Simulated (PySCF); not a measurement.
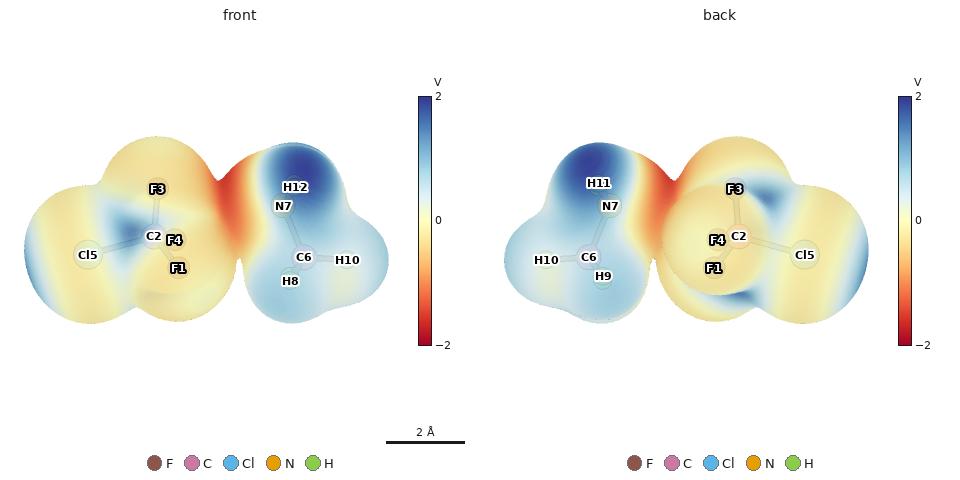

Figure 1: CClF₃···CH₅N. The electrostatic potential painted on the density surface at 0.004 e/bohr³, seen from the front and from behind; red is negative and blue positive.

Geometry: PBE0-D3(BJ)/def2-SVPD.

Theory: wB97M-D3(BJ)/def2-SVPD, SCF density, gas phase in PySCF.

The calculation's input:

```
{"job": {"kind": "inter", "xc": "wB97M-D3(BJ)", "basis": "def2-SVPD", "pairs": false}, "charge": 0, "multiplicity": 1, "parts": [{"atoms": "0-4", "charge": 0, "multiplicity": 1}, {"atoms": "5-11", "charge": 0, "multiplicity": 1}]}
F     -0.720450    -0.817634    -0.783081
C     -0.055053    -0.017609     0.028051
F     -0.874724     0.886363     0.522628
F      0.464715    -0.726418     1.012003
Cl     1.243942     0.786559    -0.870290
C     -2.331457    -2.999977     1.166374
N     -2.546796    -1.676248     1.716960
H     -2.466702    -2.969842     0.076154
H     -1.292167    -3.307718     1.348560
H     -2.992825    -3.790629     1.567083
H     -2.398461    -1.657628     2.720309
H     -3.490882    -1.346827     1.546300
```

Run with:

```sh
OMP_NUM_THREADS=1 python cluster_run.py task.json out
```

> Describe the electrostatic potential map.

The most negative region (about −1.5 V, or −35 kcal/mol for a unit charge) lies over N7, the most positive (about +1.9 V, or +44 kcal/mol for a unit charge) over H11 and H12. Cl5 shows a σ-hole: about +1.4 V, or +32 kcal/mol for a unit charge at the tip opposite its bond, against about −0.2 V on its flanks. N7 is a likely acceptor of a hydrogen bond.

> How polar is the complex by this calculation?

Its dipole moment is 1.39 D.

Run time: the PySCF run behind this (12 atoms in its input) took 61 s of wall time on one thread of Arm Neoverse V2, with a peak memory of 0.81 GiB. The host was shared with other jobs.
